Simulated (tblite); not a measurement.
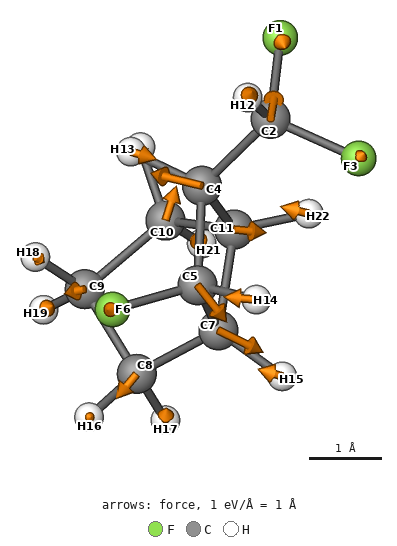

Starting geometry of C$_{8}$H$_{11}$F$_{3}$ with the computed forces as orange arrows. Style: ball-and-stick. Shown from a free direction.

Level of theory: GFN2-xTB geometry optimisation, gas phase (tblite). 

> What follows when this structure is relaxed?

It isn't relaxed: the largest force vector, on a C atom, is 0.90 eV/Å. The final displacements follow the starting forces only in part (cosine between the two patterns 0.38). The energy falls by 1.91 kcal/mol in 24 geometry steps. The atom that moves furthest after the best rigid fit is an H atom (0.086 Å). Largest moves by element: H 0.086 Å, F 0.079 Å, C 0.053 Å. Among the contacts that change: C–F 1.369 → 1.356 Å, C–C 1.503 → 1.515 Å, C–C 1.523 → 1.535 Å, C–H 1.105 → 1.094 Å. Among the angles between lasting bonds that change: C–C–C 119.5° → 115.6°, C–C–H 111.1° → 114.6°, F–C–H 109.7° → 106.6°.

The GFN2-xTB geometry optimisation behind this (22 atoms in its input) took 0.22 s on one thread of Arm Neoverse V1, with a peak memory of 0.18 GiB. The host was shared, so the time is rough.
